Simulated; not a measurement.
**4-layer 1T-SnS2 (AA) in a perpendicular field**

What dipole does a perpendicular field induce in the 4-layer 1T-SnS2 (AA), and does the gap follow? A positive field points along +c.

Method: plane-wave DFT, PBEsol-D3(BJ), built-in PAW, in the first sound run; inputs show where later runs differ.

### 1. The structure

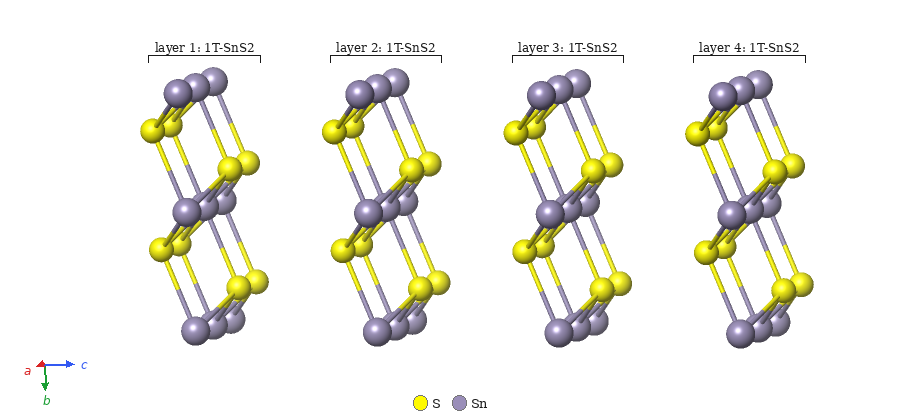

Start, viewed from the side, with the c axis across the page; sulfur yellow, tin purple. 2×2×1 cells are drawn. Some periodic images of atoms are drawn too.

The cell holds 12 atoms: 8 S and 4 Sn. Its edges and angles: a = 3.700 Å, b = 3.700 Å, c = 63.561 Å, α = 90.0°, β = 90.0°, γ = 120.0°. Regions: layer 1: 1T-SnS2, 3 atoms (2 S and 1 Sn); layer 2: 1T-SnS2, 3 atoms (2 S and 1 Sn); layer 3: 1T-SnS2, 3 atoms (2 S and 1 Sn); layer 4: 1T-SnS2, 3 atoms (2 S and 1 Sn). Vacuum lies along c.

### 2. Relaxation

The starting cell is a guess, so the in-plane lattice and the atoms are relaxed first, with the slab cut off from its images along the normal.

Contents of input.yaml:

```yaml
crystal:
  lattice:
    - [3.7, 0.0, 0.0]
    - [-1.85, 3.204293994, 0.0]
    - [0.0, 0.0, 63.5606673732]
  atoms:
    - { symbol: S, position: [0.6666666667, 0.3333333333, 0.3720854575] }
    - { symbol: Sn, position: [0.0, 0.0, 0.3863644678] }
    - { symbol: S, position: [0.3333333333, 0.6666666667, 0.4006434781] }
    - { symbol: S, position: [0.6666666667, 0.3333333333, 0.447842479] }
    - { symbol: Sn, position: [0.0, 0.0, 0.4621214892] }
    - { symbol: S, position: [0.3333333333, 0.6666666667, 0.4764004995] }
    - { symbol: S, position: [0.6666666667, 0.3333333333, 0.5235995005] }
    - { symbol: Sn, position: [0.0, 0.0, 0.5378785108] }
    - { symbol: S, position: [0.3333333333, 0.6666666667, 0.552157521] }
    - { symbol: S, position: [0.6666666667, 0.3333333333, 0.5993565219] }
    - { symbol: Sn, position: [0.0, 0.0, 0.6136355322] }
    - { symbol: S, position: [0.3333333333, 0.6666666667, 0.6279145425] }
  periodic: [true, true, false]
kpoints:
  mp_grid: { grid: [12, 12, 1] }
hamiltonian:
  xc: pbesol
  dispersion: d3bj
scf:
  occupations: { method: fermi_dirac, width: 0.05 }
  convergence: { dr2_threshold: 1.0e-09 }
relax:
  f_tol: 0.004
  max_steps: 90
  cell: {}
output:
  write_potential: true
  write_density: true
  volumetric_format: npy
```

Launch:

```bash
$ dft run input.yaml --threads 4 --pin off --max-ram 12288MiB --backend cpu --events-out ev --progress --plain --runs-dir out
```

Numbers of over 12 decimals in the logs are rounded to 6 here.

The log of the run:

```text
Warning: relax.cell: scf.convergence.dr2_threshold = 1e-9 eV is looser than the 1.74008205529e-10 eV advised for a relaxation that steers and ends on the stress (1e-10 eV for each atom of the cell: 12, times the square of relax.cell.stress_2d_tol = 0.05 N/m over 26.3 Å (the atoms' height at the walk's start and 5 Å past either face), 1.904e-2 GPa, over a crystal's default 0.05). What an SCF threshold leaves in a stress goes as its square root, and in the free energy as the threshold itself, and one threshold admits the most on a small cell: [figures from the program's tests cut] Set scf.convergence.dr2_threshold to 1.74008205529e-10 eV or tighter. [rest of the remark cut]
Engine: dft, aarch64-unknown-linux-gnu
Pseudopotentials: kind: paw
Pseudopotential: S, paw, valence charge 6, recommended cutoff 420 eV (normal), S.paw
Pseudopotential: Sn, paw, valence charge 14, recommended cutoff 420 eV (normal), Sn.paw
Functional definition: PBEsol
  exchange = pbesol_x
  correlation = pbesol_c
Crystal: 12 atoms, lattice volume = 753.568 Å³
Basis set: ecut = 420 eV, 14769 PW (Γ), exchange–correlation on 50×50×864 points (8 copies of the dense FFT grid, shifted against one another)
Bands: 64, of which v1, the nominal top of the filled ones, is band 52 counted from 1 (51 counted from 0)
Symmetry: 12 space group operations
Space group: P-3m1 (ITA 164), of the structure as read, at distance tolerance 9.1e-5 Å
k-points: 19 of 144
Non-local potential: S, projectors of the file, l = 0: 2, l = 1: 2, l = 2: 2
Non-local potential: Sn, projectors of the file, l = 0: 2, l = 1: 2, l = 2: 2, l = 3: 2
PAW form: soft (Blöchl's): semilocal exchange-correlation on the pseudo side does not see the compensation charge
PAW frozen core: S, regenerated for the run's functional, and the local potential with it (the file was generated under x = pbe(κ = 0.804, μ = 0.219515), c = pbe(β = 0.066725))
PAW frozen core: Sn, regenerated for the run's functional, and the local potential with it (the file was generated under x = pbe(κ = 0.804, μ = 0.219515), c = pbe(β = 0.066725))
PAW one-centre angular grid: S, 110 points (default); XC on 64 Gauss nodes
PAW one-centre angular grid: Sn, 590 points (default); XC on 64 Gauss nodes
Initial density: superposition of atomic densities (neutral atoms: chi_scale 0, normalization atom), corrected by the library's trained network
Initial wavefunctions: pseudopotential atomic-orbital guess
Functional: x = pbesol(κ = 0.804, μ = 0.123457), c = pbesol(β = 0.046)
SCF iter   1: F=—  HF=-30873.806271 eV  |F-HF|=—  |Δ(HF+E_count)|=         —  Δρ=3.15e-3  dr2=1.04e-1  ethr=1.77e-3  ⟨swp⟩=19.2  Hψ=10201  notcnv=0  defer=31
preconditioner: auto → Resta (q_TF=auto, 1.961 Å⁻¹)  ε∞=1.7  [insulator: Δε(μ)=0.956 eV  Ē_g=16.389 eV  σ=0.050 eV  W_gap=1.00  n_scr=44 (ndim 8)  ℏωp=13.8 eV  f_vac=0.687  D(μ)=0.00/eV (n_scr^D=0)  ε∞_Penn≈1.7  vacuum switching on, ρ_ref=1.9e-2 e/Å³]
SCF iter   2: F=—  HF=-30873.768999 eV  |F-HF|=—  |Δ(HF+E_count)|=   3.73e-2  Δρ=1.08e-3  dr2=8.53e-3  ethr=1.00e-4  ⟨swp⟩=3.5  Hψ=2914  notcnv=0  defer=112
SCF iter   3: F=—  HF=-30873.770299 eV  |F-HF|=—  |Δ(HF+E_count)|=   1.30e-3  Δρ=4.01e-4  dr2=4.53e-3  ethr=8.20e-6  ⟨swp⟩=3.3  Hψ=2793  notcnv=0  defer=112
SCF iter   4: F=—  HF=-30873.770026 eV  |F-HF|=—  |Δ(HF+E_count)|=   2.73e-4  Δρ=2.15e-4  dr2=6.87e-4  ethr=4.36e-6  ⟨swp⟩=3.2  Hψ=2139  notcnv=0  defer=112
SCF iter   5: F=—  HF=-30873.770183 eV  |F-HF|=—  |Δ(HF+E_count)|=   1.57e-4  Δρ=8.16e-5  dr2=5.18e-5  ethr=6.61e-7  ⟨swp⟩=3.4  Hψ=2159  notcnv=0  defer=112
SCF iter   6: F=—  HF=-30873.770263 eV  |F-HF|=—  |Δ(HF+E_count)|=   8.01e-5  Δρ=1.91e-5  dr2=3.36e-6  ethr=4.98e-8  ⟨swp⟩=3.6  Hψ=2871  notcnv=0  defer=112
SCF iter   7: F=—  HF=-30873.770482 eV  |F-HF|=—  |Δ(HF+E_count)|=   2.19e-4  Δρ=6.15e-6  dr2=7.26e-7  ethr=3.23e-9  ⟨swp⟩=3.2  Hψ=2710  notcnv=0  defer=112
SCF iter   8: F=—  HF=-30873.770482 eV  |F-HF|=—  |Δ(HF+E_count)|=   3.91e-7  Δρ=4.18e-6  dr2=1.03e-6  ethr=6.98e-10  ⟨swp⟩=4.1  Hψ=2982  notcnv=0  defer=112
SCF iter   9: F=—  HF=-30873.770482 eV  |F-HF|=—  |Δ(HF+E_count)|=   1.03e-7  Δρ=1.53e-6  dr2=5.27e-8  ethr=6.98e-10  ⟨swp⟩=2.5  Hψ=1566  notcnv=0  defer=112
SCF iter  10: F=—  HF=-30873.770482 eV  |F-HF|=—  |Δ(HF+E_count)|=   2.71e-8  Δρ=4.83e-7  dr2=1.77e-9  ethr=5.07e-11  ⟨swp⟩=3.0  Hψ=2643  notcnv=0  defer=112
SCF iter  11: F=-30873.770482 eV  HF=-30873.770482 eV  |F-HF|=1.20e-10  |Δ(HF+E_count)|=   2.28e-9  Δρ=1.27e-7  dr2=1.14e-10  ethr=1.00e-12  ⟨swp⟩=13.3  Hψ=10838  notcnv=0
SCF 1 converged in 11 iterations: F = -30873.770482 eV  dr2 = 1.14e-10
  greatest PAW one-centre occupation: 0.995 electrons in one spin orbital (limit 2), on the Sn atom at site 7 (counted from 0), in its partial waves of l = 2
relax step   1: F+E_penalty+E_count = -30873.77048221 eV  Δ(F+E_penalty+E_count) = +0.000e0 eV  max|allowed force component| = 5.738e0 eV/Å  Δτ_max = 0.0000 Å  P = +90.283 N/m  Ω = 753.568 Å³  fix = [c, alpha, beta]  reactions: c +0.000 N/m  (11 SCF iters, accepted)
Crystal: 12 atoms, lattice volume = 791.115 Å³
Basis set: ecut = 420 eV, 15525 PW (Γ), exchange–correlation on 50×50×864 points (8 copies of the dense FFT grid, shifted against one another)
Initial density: handed on by an earlier stage of this run
Initial wavefunctions: those handed on with the density
iter 1 solved again at ethr=6.56e-4 eV; its pass at ethr=3.10e-3 eV (dr2=6.82e-1 eV) is discarded
SCF iter   1: F=—  HF=-30882.591179 eV  |F-HF|=—  |Δ(HF+E_count)|=         —  Δρ=7.54e-3  dr2=6.81e-1  ethr=6.56e-4  ⟨swp⟩=5.1  Hψ=8720  notcnv=0  defer=12
preconditioner: auto → Resta (q_TF=auto, 1.945 Å⁻¹)  ε∞=1.7  [insulator: Δε(μ)=0.508 eV  Ē_g=15.791 eV  σ=0.050 eV  W_gap=0.98  n_scr=80 (ndim 8)  ℏωp=13.5 eV  f_vac=0.683  D(μ)=0.01/eV (n_scr^D=0)  ε∞_Penn≈1.7  vacuum switching on, ρ_ref=1.8e-2 e/Å³]
SCF iter   2: F=—  HF=-30882.405744 eV  |F-HF|=—  |Δ(HF+E_count)|=   1.85e-1  Δρ=3.18e-3  dr2=4.36e-2  ethr=6.55e-4  ⟨swp⟩=5.5  Hψ=2477  notcnv=0  defer=25
SCF iter   3: F=—  HF=-30882.407303 eV  |F-HF|=—  |Δ(HF+E_count)|=   1.56e-3  Δρ=1.45e-3  dr2=3.26e-2  ethr=4.19e-5  ⟨swp⟩=4.0  Hψ=2838  notcnv=0  defer=62
SCF iter   4: F=—  HF=-30882.406181 eV  |F-HF|=—  |Δ(HF+E_count)|=   1.12e-3  Δρ=8.52e-4  dr2=2.19e-2  ethr=3.14e-5  ⟨swp⟩=2.8  Hψ=1772  notcnv=0  defer=87
SCF iter   5: F=—  HF=-30882.403950 eV  |F-HF|=—  |Δ(HF+E_count)|=   2.23e-3  Δρ=3.43e-4  dr2=3.00e-3  ethr=2.11e-5  ⟨swp⟩=2.2  Hψ=1457  notcnv=0  defer=87
[...]
relax step  11: F+E_penalty+E_count = -30886.46330820 eV  Δ(F+E_penalty+E_count) = +3.379e-3 eV  max|allowed force component| = 1.057e-1 eV/Å  Δτ_max = 0.1121 Å  P = +0.210 N/m  Ω = 719.263 Å³  energy of the carried Pulay correction = +7.669e-3 eV  fix = [c, alpha, beta]  (11 SCF iters, rejected (line search))
relax step  12: F+E_penalty+E_count = -30886.46867950 eV  Δ(F+E_penalty+E_count) = -1.992e-3 eV  max|allowed force component| = 3.308e-3 eV/Å  Δτ_max = 0.0157 Å  P = +0.011 N/m  Ω = 723.598 Å³  energy of the carried Pulay correction = +6.680e-3 eV  fix = [c, alpha, beta]  reactions: c +0.000 N/m  (11 SCF iters, accepted)
relax step  13: F+E_penalty+E_count = -30886.46873913 eV  Δ(F+E_penalty+E_count) = -5.963e-5 eV  max|allowed force component| = 6.778e-4 eV/Å  Δτ_max = 0.0104 Å  P = -0.002 N/m  Ω = 723.522 Å³  energy of the carried Pulay correction = +6.697e-3 eV  fix = [c, alpha, beta]  reactions: c -0.000 N/m  (9 SCF iters, accepted)
relax step  14: F+E_penalty+E_count = -30886.46593447 eV  Δ(F+E_penalty+E_count) = +2.805e-3 eV  max|allowed force component| = 5.996e-4 eV/Å  Δτ_max = 0.0000 Å  P = -0.137 N/m  Ω = 723.522 Å³  fix = [c, alpha, beta]  reactions: c -0.000 N/m  stress off target by 1.37e-1 N/m on what of the cell is left free  SCF on the basis re-selected at this cell (its energy is not comparable with the rows above)  (7 SCF iters)
relax step  15: F+E_penalty+E_count = -30886.46603126 eV  Δ(F+E_penalty+E_count) = -9.679e-5 eV  max|allowed force component| = 1.563e-3 eV/Å  Δτ_max = 0.0050 Å  P = -0.016 N/m  Ω = 722.970 Å³  energy of the carried Pulay correction = +5.833e-5 eV  fix = [c, alpha, beta]  reactions: c -0.000 N/m  (8 SCF iters, accepted)
iter 1 solved again at ethr=4.21e-7 eV; its pass at ethr=3.10e-3 eV (dr2=4.38e-4 eV) is discarded
SCF iter   1: F=—  HF=-30886.465559 eV  |F-HF|=—  |Δ(HF+E_count)|=         —  Δρ=1.62e-6  dr2=1.41e-8  ethr=4.21e-7  ⟨swp⟩=5.4  Hψ=13652  notcnv=0
eigensolver tolerance schedule: the retry pair's looser diagonalisation over-reported the residual by 31125.30 of it (diagonalisation noise at an unbounded share of the residual, at the tolerance the schedule requests for it); recorded, not acted on — ethr = c·dr2/N_el stays at c = 1.0e-1
SCF iter   2: F=—  HF=-30886.465969 eV  |F-HF|=—  |Δ(HF+E_count)|=   4.10e-4  Δρ=1.04e-6  dr2=8.57e-9  ethr=1.35e-11  ⟨swp⟩=7.1  Hψ=5866  notcnv=0
SCF iter   3: F=—  HF=-30886.465969 eV  |F-HF|=—  |Δ(HF+E_count)|=   2.12e-9  Δρ=6.54e-7  dr2=2.78e-9  ethr=8.24e-12  ⟨swp⟩=2.1  Hψ=1611  notcnv=0
SCF iter   4: F=—  HF=-30886.465969 eV  |F-HF|=—  |Δ(HF+E_count)|=  6.26e-10  Δρ=4.17e-7  dr2=2.41e-9  ethr=2.67e-12  ⟨swp⟩=3.2  Hψ=2110  notcnv=0
SCF iter   5: F=-30886.465969 eV  HF=-30886.465969 eV  |F-HF|=5.82e-11  |Δ(HF+E_count)|=  5.31e-10  Δρ=6.91e-8  dr2=1.01e-10  ethr=1.00e-12  ⟨swp⟩=16.0  Hψ=11433  notcnv=0
SCF 16 converged in 5 iterations: F = -30886.465969 eV  dr2 = 1.01e-10
relax step  16: F+E_penalty+E_count = -30886.46596896 eV  Δ(F+E_penalty+E_count) = +6.230e-5 eV  max|allowed force component| = 1.549e-3 eV/Å  Δτ_max = 0.0000 Å  P = -0.016 N/m  Ω = 722.970 Å³  fix = [c, alpha, beta]  reactions: c -0.000 N/m  stress off target by 1.57e-2 N/m on what of the cell is left free  SCF on the basis re-selected at this cell (its energy is not comparable with the rows above)  (5 SCF iters)
basis re-selected at this cell: Δ(F+E_penalty+E_count) = +6.230e-5 eV, ΔP = +0.000 N/m vs the last step (what re-selecting the basis moved, of the pressure what is left beyond the Pulay correction that the steps carried, after the strain that the cell walked since its last selection, with what the two solves' SCF thresholds leave and, on support functions, any second-order correction that the steps lacked; it is no m [...]
WARN: The output density's exchange-correlation potential varies sharply where the density is thin. Do not read a vacuum level from v_tot or v_xc, or from such a field of the output density. On a cell that repeats whose density bears no net charge and no dipole along the vacuum's axis use v_es (v_loc + v_h of the components); under efield.dipole_correction with no amplitude use v_es + v_field, which holds any externa [...]
SCF converged after 5 iterations
Free energy (F): -30886.465969 eV
Harris-Foulkes:  -30886.465969 eV  (|F-HF|=5.82e-11)
Internal energy: -30886.465968 eV  (E = F + TS)
E sigma→0 (E₀):  -30886.465968 eV
Entropy (-TS):   -0.000001 eV (-0.000 meV/atom)
Fermi energy:    -5.800095 eV
--- Per-component energies (eV) ---
  E_band       = -1840.270165
  E_kinetic    = 1606.671082
  E_local      = -743692.733447  (includes V_loc(G=0)·N_el)
  E_nonlocal   = 116.974156
  E_hartree    = 371353.050223
  E_xc         = -2279.845728
  E_vxc        = -1080.715370  (∫ρ·V_xc dr)
  E_paw        = -20958.307349  (= ΣΔE_a)
  E_vpaw       = -1496.572302  (= ΣTr[D̂ρ^β])
  E_aug_tail   = 0.000010  (compensation charges beyond the density's cutoff)
  E_ewald      = 362969.368376
  E_disp       = -3.278244  (pairwise vdW)
  E_core_change = 1.634953  (= ΣΔE_core)
  E_smearing   = -0.000001  (= −TS)
  E_closure    = 0.000000  (closes the sum)
  Σ components = -30886.465969   (vs F -30886.465969, Δ=0.00e0)
--- Forces (eV/Å), atoms counted from 1 ---
  atom   1  S      0.00000000    -0.00000000     0.00071865
  atom   2  Sn     0.00000000     0.00000000    -0.00018961
  atom   3  S      0.00000000     0.00000000    -0.00118958
  atom   4  S      0.00000000    -0.00000000     0.00154876
  atom   5  Sn     0.00000000     0.00000000     0.00077151
  atom   6  S      0.00000000     0.00000000    -0.00014743
  atom   7  S      0.00000000    -0.00000000     0.00014743
  atom   8  Sn     0.00000000    -0.00000000    -0.00077151
  atom   9  S      0.00000000     0.00000000    -0.00154876
  atom  10  S     -0.00000000    -0.00000000     0.00118958
  atom  11  Sn     0.00000000    -0.00000000     0.00018961
  atom  12  S      0.00000000     0.00000000    -0.00071865
  max |Σ_I F_I| component: 1.85e-17 eV/Å
--- 2D stress c σ (N/m, compression-positive) ---
       -0.015676       0.000000      -0.000000
        0.000000      -0.015676      -0.000000
       -0.000000      -0.000000      -0.000000
  P = ½ c Tr σ = -0.0157 N/m
--- Band table (eV; the first three rows and the last of 19) ---
  k-point 0: bands = [... 48 lower, -6.7987, -6.7606, -6.7606, -6.5788, -4.5478, -4.1613, -3.7034, -3.3612, ... 8 higher]
  k-point 1: bands = [... 48 lower, -6.8196, -6.7280, -6.6805, -6.4800, -4.0878, -3.8636, -3.6040, -3.4307, ... 8 higher]
  k-point 2: bands = [... 48 lower, -6.8266, -6.7022, -6.6293, -6.4759, -3.9688, -3.8043, -3.6140, -3.4712, ... 8 higher]
  k-point 18: bands = [... 48 lower, -7.2362, -7.2362, -6.8583, -6.8583, -4.7597, -4.3682, -3.8743, -3.4734, ... 8 higher]
  the weakly bound empty levels are not read free of the cell's end (no_gap_told)
--- Relaxed structure (14 steps of the walk, 13 accepted, 2 SCFs on fresh bases) ---
  F+E_penalty+E_count = -30886.46596896 eV   max|allowed force component| = 1.549e-3 eV/Å   (the final SCF, on the basis selected at the relaxed cell)
  cell:  # Å, volume = 722.9696 Å³
    - [3.624102, 0.0, 0]
    - [-1.812051, 3.138565, 0]
    - [0, 0, 63.5606673732]
  atoms:
    - { symbol: S, position: [0.666667, 0.333333, 0.345124] }
    - { symbol: Sn, position: [-2.2875513358118858e-17, 0, 0.368373] }
    - { symbol: S, position: [0.333333, 0.666667, 0.391605] }
    - { symbol: S, position: [0.666667, 0.333333, 0.432884] }
    - { symbol: Sn, position: [-7.670888516851637e-18, 0, 0.456088] }
    - { symbol: S, position: [0.333333, 0.666667, 0.479291] }
    - { symbol: S, position: [0.666667, 0.333333, 0.520709] }
    - { symbol: Sn, position: [7.670888516851893e-18, 0, 0.543912] }
    - { symbol: S, position: [0.333333, 0.666667, 0.567116] }
    - { symbol: S, position: [0.666667, 0.333333, 0.608395] }
    - { symbol: Sn, position: [2.2875513358118833e-17, 0, 0.631627] }
    - { symbol: S, position: [0.333333, 0.666667, 0.654876] }
```

Elapsed: 5.2 min, on 4 threads of Arm Neoverse V1, shared host; peak memory 1.9 GiB.

Step by step:

```csv
step,energy less that of the first step (eV),largest force component (eV/Å),volume (Å³)
1,0.0000,5.7382,753.57
2,-8.6333,2.8917,791.11
3,-11.6319,1.2707,779.01
4,-12.1979,0.1807,758.15
5,-12.3593,0.1897,749.86
6,-12.4947,0.0961,743.36
7,-12.5905,0.0730,735.29
8,-12.6558,0.0405,729.53
9,-12.6903,0.0179,724.82
10,-12.6962,0.0517,726.12
11,-12.6928,0.1057,719.26
12,-12.6982,0.0033,723.60
13,-12.6983,0.0007,723.52
14*,-12.6955,0.0006,723.52
15,-12.6955,0.0016,722.97
16*,-12.6955,0.0015,722.97
```

Relaxation steps marked * repeat the geometry before them on a plane-wave basis chosen anew for their cell, so energy and pressure can jump there. Relaxation step 11 was tried and not accepted.

Forces are held to the 12 operations that the run works with; a distortion that breaks them can't arise in this run.

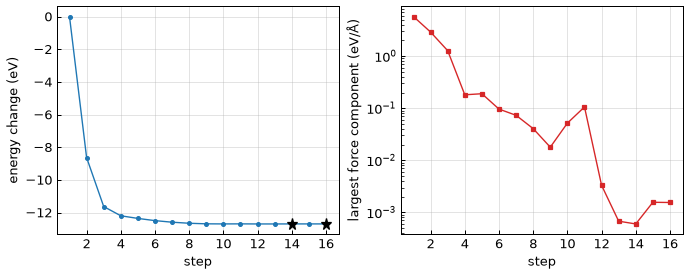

Energy and largest force along the relaxation. Stars mark steps on a basis chosen anew.

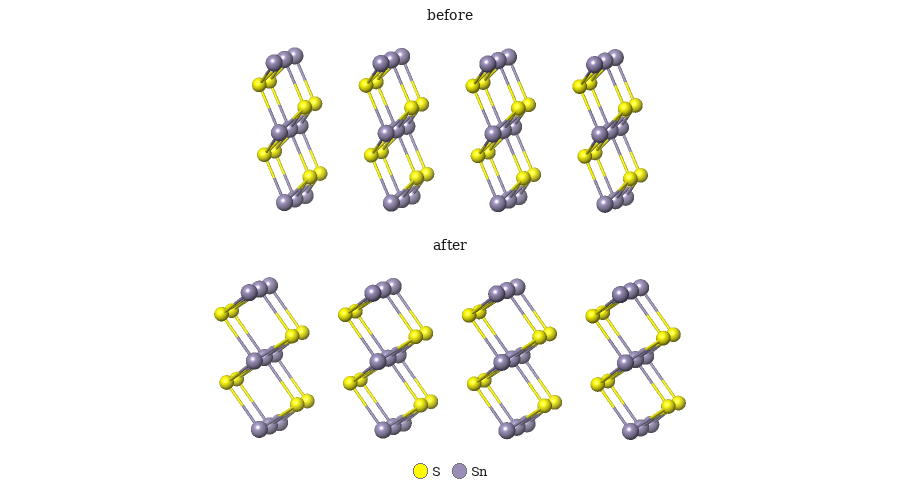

The structure before and after the relaxation, drawn at the same scale.

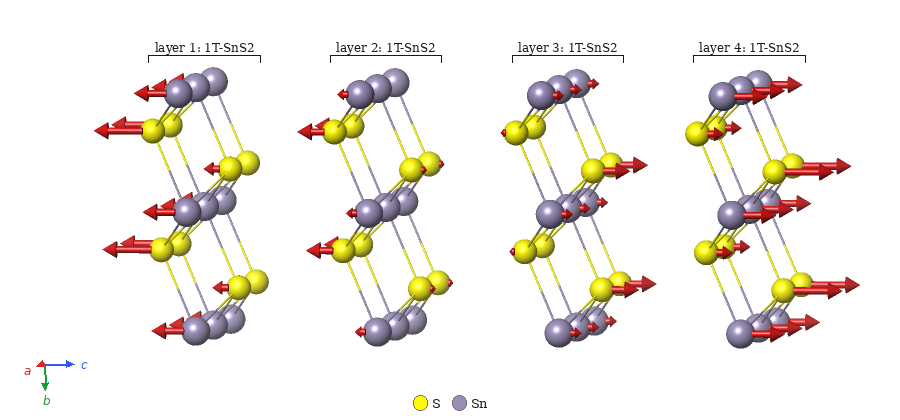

Displacements in the relaxation, scaled, measured against the changing cell; the longest in the cell stands for 1.71 Å. 2×2×1 cells are drawn. Some periodic images of atoms are drawn too.

```csv
cell as run,before,after,change
a (Å),3.700,3.624,-2.1 %
b (Å),3.700,3.624,-2.1 %
```

The atoms that moved most (Å, along periodic axes as changes of fractional coordinates times the final cell, across vacuum about the mean position):

```csv
atom,dx,dy,dz,length
S12,0.000,0.000,1.714,1.714
S1,0.000,0.000,-1.714,1.714
Sn11,0.000,0.000,1.144,1.144
Sn2,0.000,0.000,-1.144,1.144
S9,0.000,0.000,0.951,0.951
S4,0.000,0.000,-0.951,0.951
S3,0.000,0.000,-0.575,0.575
S10,0.000,0.000,0.575,0.575
```

The lattice constant a goes from 3.700 to 3.624 Å.

(Part 1 of 3 ends here.)

[Logs are printed without paths, hosts, clocks, repeated set-up lines and the standing remarks that a program may print on its own settings, such as how far it seeks lower states.]

[Hosts, paths, dates, database ids (printed as entryN), source tags and the programs' standing remarks are cut or masked in the printed files.]

[Maps of the electrostatic potential energy from the program leave out the sawtooth potential of an applied field or a dipole correction, so their vacuum need not be flat; planar profiles and work functions include it.]
